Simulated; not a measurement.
```xyz
23

Ni   -1.5638   -1.5767    0.0040
N     0.3466   -1.4625    0.0608
C     1.2225   -2.4945    0.0168
C     2.6034   -2.3071   -0.0705
C     3.1211   -1.0027   -0.1118
C     2.2237    0.0683   -0.0777
C     0.8441   -0.1861   -0.0025
C    -0.1930    0.8425    0.0014
C     0.0502    2.2243    0.0731
C    -1.0280    3.1130    0.1067
C    -2.3281    2.5847    0.0685
C    -2.5044    1.2020   -0.0152
N    -1.4654    0.3345   -0.0586
H     0.7695   -3.4965    0.0844
H     3.2613   -3.1873   -0.1006
H     4.2041   -0.8232   -0.1760
H     2.5865    1.1041   -0.1219
H     1.0831    2.5956    0.1150
H    -0.8571    4.1977    0.1682
H    -3.2137    3.2354    0.0983
H    -3.5028    0.7408   -0.0800
I    -3.9302   -1.7649   -0.8225
I    -1.7296   -3.9414    0.8402
```

Geometry: PBE-D4/def2-SVP; core potentials replace the inner electrons of I; not at a stationary point (largest force 1.4 eV/Å).

Theory: RKS PBE0-D4/def2-TZVP.

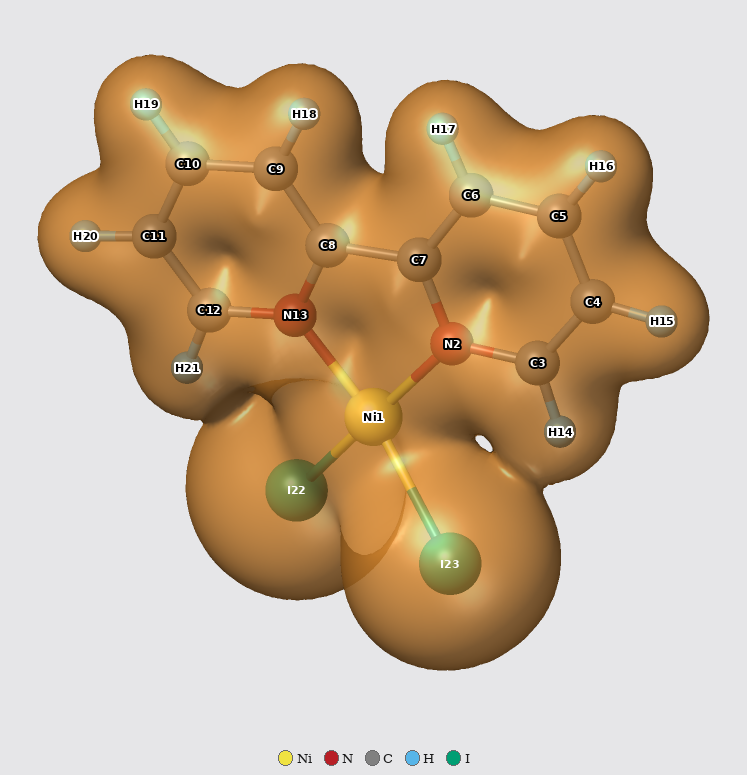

C10H8I2N2Ni. Isosurface of the electron density at 0.1 e/Å³ (orange), seen at a tilt.

Which contacts does the surface bridge?

At this value the surface is in one piece. It bridges the sampled C–N (1.35 Å), C–C (1.40 Å), Ni–N (1.91 Å) and Ni–I (2.51 Å) contacts, where the density stays above the isovalue. On the grid the lowest density along these lines, outside the cores, is 2.2 e/Å³ (C–N, 1.35 Å), 2.1 e/Å³ (C–C, 1.40 Å), 0.69 e/Å³ (Ni–N, 1.91 Å) and 0.44 e/Å³ (Ni–I, 2.51 Å).

Timing: the PBE0-D4/def2-TZVP single point behind this (23 atoms in its input) took 9.5 s (wall time) on one NVIDIA H100 GPU, with 2 threads of AMD EPYC 7R13. Command: `dft run in.yaml --threads 2 --pin off --events-out ev --progress --plain --max-ram 22528MiB --backend cuda --devices 0, --max-vram 18GiB`. The host and GPU were shared, and the program was a development build.
